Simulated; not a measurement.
**A low-energy model for KVF3 (cubic perovskite) (Pm-3m): bands, U and J**

How strongly is the local Coulomb interaction screened in KVF3 (cubic perovskite) (Pm-3m)?

Main program and level: unnamed code; non-magnetic LDA, then constrained RPA, plane waves, PAW.

The structure was built from a prototype and need not be the compound's stable phase.

### 1. The starting structure

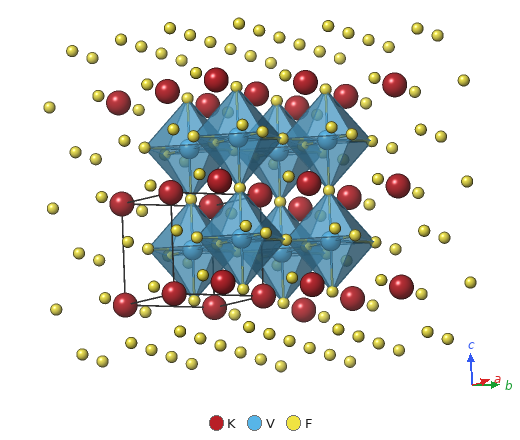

The cell as given, from a free direction (potassium red, vanadium blue, fluorine yellow). 2×2×2 cells are drawn. Some periodic images of atoms are drawn too.

The structure was relaxed with LDA. The structure type comes from a generator and need not be one that this composition takes. The structure was generated from a model, not taken from a measurement. The runs that relaxed it are not among those shown. The program's search for lower electronic states was switched off, so nothing shows that the state found is the lowest. The default PAW set here is soft_2. Its files were made with PBE.

### 2. LDA bands and orbital weights

This step: DFT, LDA, plane waves, PAW.

input.yaml

```yaml
crystal:
  lattice:
    - [0.0, -3.95648778, 0.0]
    - [0.0, 0.0, 3.95648778]
    - [-3.95648778, 0.0, 0.0]
  atoms:
    - { symbol: K, position: [0.0, 0.0, 0.0] }
    - { symbol: V, position: [0.5, 0.5, 0.5] }
    - { symbol: F, position: [0.5, 0.5, 0.0] }
    - { symbol: F, position: [0.5, 0.0, 0.5] }
    - { symbol: F, position: [0.0, 0.5, 0.5] }
kpoints:
  mp_grid: { grid: [8, 8, 8] }
  band_path:
    path:
      - [[0.0, 0.0, 0.0], [0.0, 0.5, 0.0], [0.5, 0.5, 0.0], [0.0, 0.0, 0.0], [0.5, 0.5, 0.5], [0.0, 0.5, 0.0]]
      - [[0.5, 0.5, 0.5], [0.5, 0.5, 0.0]]
    npoints: 10
hamiltonian:
  xc: lda
scf:
  occupations: { method: gaussian, width: 0.08 }
  n_extra_bands: 19
  max_iter: 150
  lower_state_search: "off"
output:
  eigenvalues: true
  forces: true
  stress: true
  fatbands: true
  write_density: true
  write_potential: true
  elf: true
  volumetric_format: npy
```

Started as:

```console
dft run input.yaml --threads 4 --pin off --max-ram 9216MiB --backend cpu --events-out ev --progress --plain --runs-dir out
```

Numbers of over 12 decimals in the logs are rounded to 6 here.

What it wrote:

```text
scf.n_extra_bands = 19 over 22 filled bands (N_el = 43.0): the run solves 41 bands
Engine: dft, aarch64-unknown-linux-gnu
Pseudopotentials: kind: paw
Pseudopotential: K, paw, valence charge 9, recommended cutoff 420 eV (normal), K.paw
Pseudopotential: V, paw, valence charge 13, recommended cutoff 420 eV (normal), V.paw
Pseudopotential: F, paw, valence charge 7, recommended cutoff 420 eV (normal), F.paw
Functional definition: SPW92
  exchange = slater_x
  correlation = pw_c
Crystal: 5 atoms, lattice volume = 61.934 Å³
Basis set: ecut = 420 eV, 1213 PW (Γ)
Bands: 41, of which v1, the nominal top of the filled ones, is band 22 counted from 1 (21 counted from 0)
Symmetry: 48 space group operations
Space group: Pm-3m (ITA 221), of the structure as read, at distance tolerance 4.0e-5 Å
k-points: 35 of 512
Non-local potential: K, projectors of the file, l = 0: 3, l = 1: 2, l = 2: 2
Non-local potential: V, projectors of the file, l = 0: 3, l = 1: 2, l = 2: 3, l = 3: 1
Non-local potential: F, projectors of the file, l = 0: 2, l = 1: 2, l = 2: 1
PAW form: soft (Blöchl's): semilocal exchange-correlation on the pseudo side does not see the compensation charge
PAW frozen core: K, regenerated for the run's functional, and the local potential with it (the file was generated under x = pbe(κ = 0.804, μ = 0.219515), c = pbe(β = 0.066725))
PAW frozen core: V, regenerated for the run's functional, and the local potential with it (the file was generated under x = pbe(κ = 0.804, μ = 0.219515), c = pbe(β = 0.066725))
PAW frozen core: F, regenerated for the run's functional, and the local potential with it (the file was generated under x = pbe(κ = 0.804, μ = 0.219515), c = pbe(β = 0.066725))
PAW one-centre angular grid: K, 110 points (default); XC on 64 Gauss nodes
PAW one-centre angular grid: V, 590 points (default); XC on 64 Gauss nodes
PAW one-centre angular grid: F, 110 points (default); XC on 64 Gauss nodes
Initial density: superposition of atomic densities (neutral atoms: chi_scale 0, normalization atom), corrected by the library's trained network
Initial wavefunctions: pseudopotential atomic-orbital guess
Functional: x = slater, c = lda
SCF iter   1: F=—  HF=-6741.691413 eV  |F-HF|=—  |Δ(HF+E_count)|=         —  Δρ=2.06e-2  dr2=1.76e-1  ethr=1.77e-3  ⟨swp⟩=5.1  Hψ=6058  notcnv=0  defer=250
preconditioner: auto → LDOS  [metal: Δε(μ)=0.005 eV  Ē_g=20.591 eV  σ=0.080 eV  W_gap=0.03  n_scr=18 (ndim 8)  ℏωp=27.1 eV  f_vac=0.044  D(μ)=8.92/eV (n_scr^D=146)  β→1.0]
SCF iter   2: F=—  HF=-6741.644265 eV  |F-HF|=—  |Δ(HF+E_count)|=   4.71e-2  Δρ=1.06e-2  dr2=2.81e-2  ethr=4.08e-4  ⟨swp⟩=2.0  Hψ=2607  notcnv=0  defer=366
SCF iter   3: F=—  HF=-6741.635633 eV  |F-HF|=—  |Δ(HF+E_count)|=   8.63e-3  Δρ=2.49e-3  dr2=2.97e-3  ethr=6.54e-5  ⟨swp⟩=2.0  Hψ=2138  notcnv=0  defer=366
SCF iter   4: F=—  HF=-6741.635054 eV  |F-HF|=—  |Δ(HF+E_count)|=   5.79e-4  Δρ=9.43e-4  dr2=5.82e-4  ethr=6.90e-6  ⟨swp⟩=2.3  Hψ=1587  notcnv=0  defer=366
SCF iter   5: F=—  HF=-6741.634972 eV  |F-HF|=—  |Δ(HF+E_count)|=   8.16e-5  Δρ=5.71e-4  dr2=2.62e-4  ethr=1.35e-6  ⟨swp⟩=1.0  Hψ=1069  notcnv=0  defer=366
SCF iter   6: F=—  HF=-6741.634910 eV  |F-HF|=—  |Δ(HF+E_count)|=   6.23e-5  Δρ=3.33e-4  dr2=6.09e-5  ethr=6.09e-7  ⟨swp⟩=1.8  Hψ=1131  notcnv=0  defer=366
SCF iter   7: F=—  HF=-6741.634896 eV  |F-HF|=—  |Δ(HF+E_count)|=   1.43e-5  Δρ=5.43e-5  dr2=1.50e-6  ethr=1.42e-7  ⟨swp⟩=2.3  Hψ=1638  notcnv=0  defer=366
SCF iter   8: F=-6741.634895 eV  HF=-6741.634895 eV  |F-HF|=1.49e-8  |Δ(HF+E_count)|=   2.55e-7  Δρ=8.43e-6  dr2=2.34e-8  ethr=2.33e-10  ⟨swp⟩=13.1  Hψ=10374  notcnv=0
SCF 1 converged in 8 iterations: F = -6741.634895 eV  dr2 = 2.34e-8
  greatest PAW one-centre occupation: 1.000 electrons in one spin orbital (limit 2), on the V atom at site 1 (counted from 0), in its partial waves of l = 0
NSCF: frozen V_eff on 62 k-points
SCF converged after 8 iterations
Free energy (F): -6741.634895 eV
Harris-Foulkes:  -6741.634895 eV  (|F-HF|=1.49e-8)
Internal energy: -6741.605489 eV  (E = F + TS)
E sigma→0 (E₀):  -6741.620192 eV
Entropy (-TS):   -0.029406 eV (-5.881 meV/atom)
Fermi energy:    11.114524 eV
--- Per-component energies (eV) ---
  E_band       = -362.660364
  E_kinetic    = 1209.376228
  E_local      = -3475.101281  (includes V_loc(G=0)·N_el)
  E_nonlocal   = 207.645268
  E_hartree    = 1380.426311
  E_xc         = -495.907513
  E_vxc        = -630.834113  (∫ρ·V_xc dr)
  E_paw        = -2370.065533  (= ΣΔE_a)
  E_vpaw       = -434.605188  (= ΣTr[D̂ρ^β])
  E_aug_tail   = 0.006370  (compensation charges beyond the density's cutoff)
  E_ewald      = -3198.928745
  E_core_change = 0.943405  (= ΣΔE_core)
  E_smearing   = -0.029406  (= −TS)
  E_closure    = -0.000000  (closes the sum)
  Σ components = -6741.634895   (vs F -6741.634895, Δ=0.00e0)
--- Forces (eV/Å), atoms counted from 1 ---
  atom   1  K     -0.00000000    -0.00000000    -0.00000000
  atom   2  V     -0.00000000    -0.00000000     0.00000000
  atom   3  F     -0.00000000     0.00000000    -0.00000000
  atom   4  F     -0.00000000    -0.00000000     0.00000000
  atom   5  F     -0.00000000     0.00000000     0.00000000
  max |Σ_I F_I| component: 1.19e-28 eV/Å
--- Stress (GPa, compression-positive) ---
       -0.048171      -0.000000       0.000000
        0.000000      -0.048171       0.000000
        0.000000       0.000000      -0.048171
  P = ⅓ Tr σ = -0.0482 GPa (-0.482 kbar)
--- Band table (eV; the first three rows and the last of 35) ---
  k-point 0: bands = [... 18 lower, 3.3674, 3.3674, 10.2179, 10.2179, 10.2179, 11.5427, 11.7836, 11.7836, ... 15 higher]
  k-point 1: bands = [... 18 lower, 3.3285, 3.3285, 10.2358, 10.3557, 10.3557, 11.7855, 11.7939, 12.0415, ... 15 higher]
  k-point 2: bands = [... 18 lower, 3.2510, 3.2510, 10.2798, 10.6897, 10.6897, 11.8150, 12.2438, 12.7838, ... 15 higher]
  k-point 34: bands = [... 18 lower, 3.7132, 3.7132, 11.8120, 11.8120, 11.8120, 14.2741, 14.2741, 14.6221, ... 15 higher]
```

The job ended after 3.3 s (4 threads of Arm Neoverse V1, shared host; peak memory 0.41 GiB; 12 s of CPU time).

In the SCF lines HF is the Harris–Foulkes energy and dr2 the Hartree energy of the density residual, in eV; the loop may stop once dr2 is under the threshold and the program's other checks hold. Hψ counts applications of the Hamiltonian.

This step gave:

```
pressure : -0.04817 GPa
```

Electronic bands along the path, in eV, zero at the Fermi level:

```csv
point,band 18,band 19,band 20,band 21,band 22,band 23,band 24,band 25
Γ,-7.75,-7.75,-7.75,-0.90,-0.90,-0.90,0.43,0.67
X,-8.33,-7.95,-7.95,-0.77,0.06,0.06,0.72,1.72
M,-8.28,-8.28,-7.42,0.05,0.05,0.66,1.15,3.15
Γ,-7.75,-7.75,-7.75,-0.90,-0.90,-0.90,0.43,0.67
R,-7.40,-7.40,-7.40,0.70,0.70,0.70,3.16,3.16
X,-8.33,-7.95,-7.95,-0.77,0.06,0.06,0.72,1.72
jump to R,-7.40,-7.40,-7.40,0.70,0.70,0.70,3.16,3.16
M,-8.28,-8.28,-7.42,0.05,0.05,0.66,1.15,3.15
```

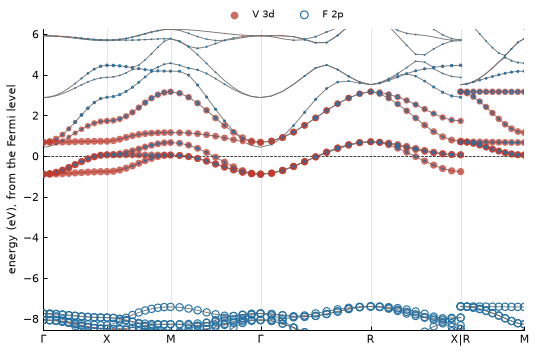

Electronic bands along the path; dots are coloured as in the legend, and their area grows with the weight.

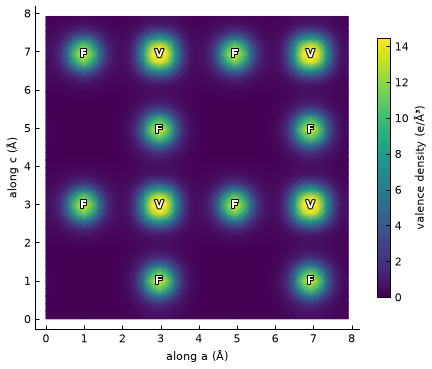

Valence density in the ac plane at fractional y = 0.500, with atoms of V and F within 0.2 Å of it. It is the smooth field of the valence electrons, not physical close to the nuclei. The map starts off the cell's origin, so that atoms lie inside it.

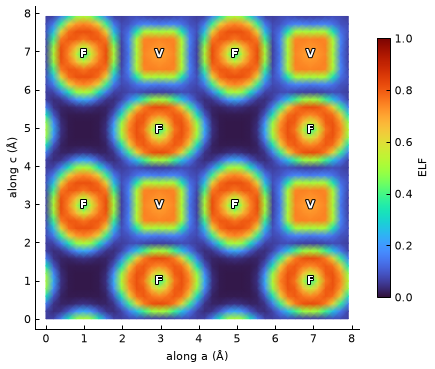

ELF in the ac plane at fractional y = 0.500, with atoms of V and F within 0.2 Å of it. It is the smooth field of the valence electrons, not physical close to the nuclei. The map starts off the cell's origin, so that atoms lie inside it.

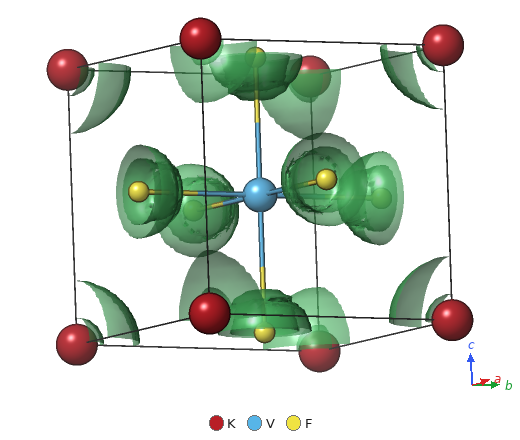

Surface of ELF = 0.8.

### 3. Constrained RPA: V t2g, bands v2 to c1, 4×4×4 mesh, medium accuracy

Constrained RPA screens the interaction with every transition except those inside the target bands, which a later many-body model would treat itself.

This step: constrained RPA on LDA, plane waves, PAW.

input.yaml, the sections that differ from step 2:

```yaml
kpoints:
  mp_grid: { grid: [8, 8, 8] }
output:
  crpa:
    kmesh: [4, 4, 4]
    target_bands: [v2, c1]
    projections: [{ species: V, l: d, shell: 3, orbitals: [dxz, dyz, dxy] }]
  local_orbitals:
    kmesh: [8, 8, 8]
    orbitals: [{ species: V, l: d, shell: 3, orbitals: [dxz, dyz, dxy] }]
    window: { bands: [v2, c1] }
    seedname: lo
# crystal, hamiltonian, scf: as in step 2
```

What it wrote:

```text
[...]
Crystal: 5 atoms, lattice volume = 61.934 Å³
Basis set: ecut = 420 eV, 1213 PW (Γ)
Bands: 41, of which v1, the nominal top of the filled ones, is band 22 counted from 1 (21 counted from 0)
Symmetry: 48 space group operations
[...]
k-points: 35 of 512
[...]
SCF iter   1: F=—  HF=-6741.691409 eV  |F-HF|=—  |Δ(HF+E_count)|=         —  Δρ=2.06e-2  dr2=1.76e-1  ethr=1.77e-3  ⟨swp⟩=5.1  Hψ=6058  notcnv=0  defer=250
[...]
SCF iter   8: F=-6741.634895 eV  HF=-6741.634895 eV  |F-HF|=1.48e-8  |Δ(HF+E_count)|=   2.55e-7  Δρ=8.47e-6  dr2=2.36e-8  ethr=2.33e-10  ⟨swp⟩=8.2  Hψ=7182  notcnv=0
SCF 1 converged in 8 iterations: F = -6741.634895 eV  dr2 = 2.36e-8
[...]
NSCF: frozen V_eff on 38 k-points
[...]
cRPA screening: q 1/64
cRPA screening: q 2/64
cRPA screening: q 8/64 (q-point 3)
cRPA screening: q 11/64 (q-point 6)
cRPA screening: q 23/64 (q-point 7)
cRPA screening: q 35/64 (q-point 11)
cRPA screening: q 38/64 (q-point 22)
cRPA screening: q 46/64 (q-point 23)
cRPA screening: q 58/64 (q-point 27)
cRPA screening: q 64/64 (q-point 43)
SCF converged after 8 iterations
Free energy (F): -6741.634895 eV
[...]
Internal energy: -6741.605489 eV  (E = F + TS)
E sigma→0 (E₀):  -6741.620192 eV
Entropy (-TS):   -0.029406 eV (-5.881 meV/atom)
Fermi energy:    11.114524 eV
[...]
--- Band table (eV; the first three rows and the last of 35) ---
  k-point 0: bands = [... 18 lower, 3.3674, 3.3674, 10.2179, 10.2179, 10.2179, 11.5427, 11.7836, 11.7836, ... 15 higher]
  k-point 1: bands = [... 18 lower, 3.3285, 3.3285, 10.2358, 10.3557, 10.3557, 11.7855, 11.7939, 12.0415, ... 15 higher]
  k-point 2: bands = [... 18 lower, 3.2510, 3.2510, 10.2798, 10.6897, 10.6897, 11.8150, 12.2438, 12.7838, ... 15 higher]
  k-point 34: bands = [... 18 lower, 3.7132, 3.7132, 11.8120, 11.8120, 11.8120, 14.2741, 14.2741, 14.6221, ... 15 higher]
--- cRPA (band scheme, projected local orbitals): target bands 21..23 (1-based), 3 Wannier function(s), 4×4×4 mesh, 46 bands' worth read of 51 solved, ecut_chi 136.0 eV, v(q+G=0) probe_charge, pair densities all_electron ---
  bands read: the sum over 46 bands ends inside a degenerate multiplet in 25 slots, whose members it reads at an even weight; the widest, k=0: bands 45 to 47 (counted from 1) at 2/3 each
  χ-basis size per q: N_G = 208..251
  window electrons = 3.0000, filled by tetrahedron_uncorrected; constrained ε̄⁻¹(q = 0, 0) head = 0.380035; min gauge Gram eig = 0.8746
  Kanamori averages over each shell's own Wannier functions (sites counted from 0, functions from 1):
    Site 1, 3D, 3 of 5 d orbitals (Wannier functions 1, 2, 3; wannier90's mr 2, 3, 5):
      screened: U = 6.5364 eV, U' = 5.5507 eV, J = 0.4718 eV
      screened, to within: U = 8.3e-3 eV, U' = 8.3e-3 eV, J = 1.4e-3 eV
      bare: V = 17.3951 eV, V' = 16.1258 eV, J = 0.6331 eV
  Hermiticity witness max|P − P†| over intra, direct and exchange elements: 3.55e-15 eV (screened), 1.79e-19 eV (bare)
  Reality witness max|Im| over intra, direct and exchange elements: 1.02e-19 eV (screened), 2.68e-19 eV (bare)
```

It took 31 s on 4 threads; peak memory 0.54 GiB; 1.9 min of CPU time.

Numbers from this step:

* U: 6.536 eV
* U prime (inter-orbital): 5.551 eV
* J: 0.4718 eV
* bare V: 17.40 eV
* bare J: 0.6331 eV
* stated bound on U: 0.008246 eV
* U over bare V: 0.3758
* electrons in the window: 3.000
* head of the constrained inverse dielectric matrix: 0.3800
* least eigenvalue of the projection's overlap: 0.8746
* target functions: 3
* bands in the sums: 46
* r.m.s. miss of the model bands: 4.93e-5 eV
* width of the target bands: 1.594 eV
* weight of the projected orbitals in the window: 0.9203

On the V t2g shell, screening brings the on-site interaction from 17.4 eV down to U = 6.54 eV.

Kanamori averages over each shell's functions. Crpa shells, by row:

```csv
site,element,shell,orbitals,U (eV),U' (eV),J (eV),bare V (eV),bare V' (eV),bare J (eV),bound on U (eV)
2,V,3D,3,6.536,5.551,0.4718,17.4,16.13,0.6331,0.008246
```

Density-density elements U_iijj, eV. U matrix, by row:

```csv
orbital,V2 dxz,V2 dyz,V2 dxy
V2 dxz,6.536,5.551,5.551
V2 dyz,5.551,6.536,5.551
V2 dxy,5.551,5.551,6.536
```

Exchange elements U_ijji, eV. J matrix, by row:

```csv
orbital,V2 dxz,V2 dyz,V2 dxy
V2 dxz,-,0.472,0.472
V2 dyz,0.472,-,0.472
V2 dxy,0.472,0.472,-
```

Projected local orbitals of the target window. Electronic bands along the path, in eV, zero at the Fermi level; # counts the bands kept:

```csv
point,#1,#2,#3
Γ,-0.90,-0.90,-0.90
X,-0.77,0.06,0.06
M,0.05,0.05,0.66
Γ,-0.90,-0.90,-0.90
R,0.70,0.70,0.70
X,-0.77,0.06,0.06
jump to R,0.70,0.70,0.70
M,0.05,0.05,0.66
```

The same for Kohn-Sham, solved directly:

```csv
point,#1,#2,#3
Γ,-0.90,-0.90,-0.90
X,-0.77,0.06,0.06
M,0.05,0.05,0.66
Γ,-0.90,-0.90,-0.90
R,0.70,0.70,0.70
X,-0.77,0.06,0.06
R,0.70,0.70,0.70
M,0.05,0.05,0.66
```

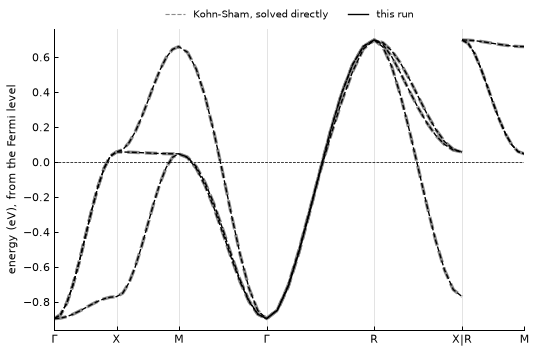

Electronic bands along the path; dashed: Kohn-Sham, solved directly.

Onsite levels, by row:

```csv
orbital,level less Fermi level (eV)
V2 dxz,-0.028
V2 dyz,-0.028
V2 dxy,-0.028
```

Largest distinct elements between sites. Hoppings, by row:

```csv
from,to,cell,distance (Å),t (eV)
V2 dxy,V2 dxy,1 0 0,3.956,-0.1861
V2 dyz,V2 dyz,1 1 0,5.595,-0.0162
V2 dyz,V2 dyz,0 0 -1,3.956,-0.0074
V2 dyz,V2 dyz,2 0 0,7.913,0.0041
V2 dxy,V2 dxy,-1 1 0,5.595,-0.0037
V2 dxz,V2 dxz,1 1 1,6.853,-0.0028
V2 dxy,V2 dyz,0 -1 -1,5.595,-0.0017
V2 dxy,V2 dxy,2 0 -1,8.847,-0.0014
V2 dxy,V2 dxz,1 1 -2,9.691,-6.00e-4
V2 dxy,V2 dxy,-2 0 2,11.19,-5.00e-4
V2 dxy,V2 dxy,-1 1 -2,9.691,4.00e-4
V2 dxz,V2 dyz,2 0 -1,8.847,3.00e-4
```

(Continued in part 2 of 2.)

[Paths, hosts, dates, memory and timing lines, banners, echoed tables and standing remarks are left out of the program output.]

[Logs are printed without paths, hosts, clocks, repeated set-up lines and the standing remarks that a program may print on its own settings, such as how far it seeks lower states.]

[Runs of the session that timed out or met a known fault of the program may be left out.]

[Hosts, paths, dates, database ids (printed as entryN), source tags and the programs' standing remarks are cut or masked in the printed files.]
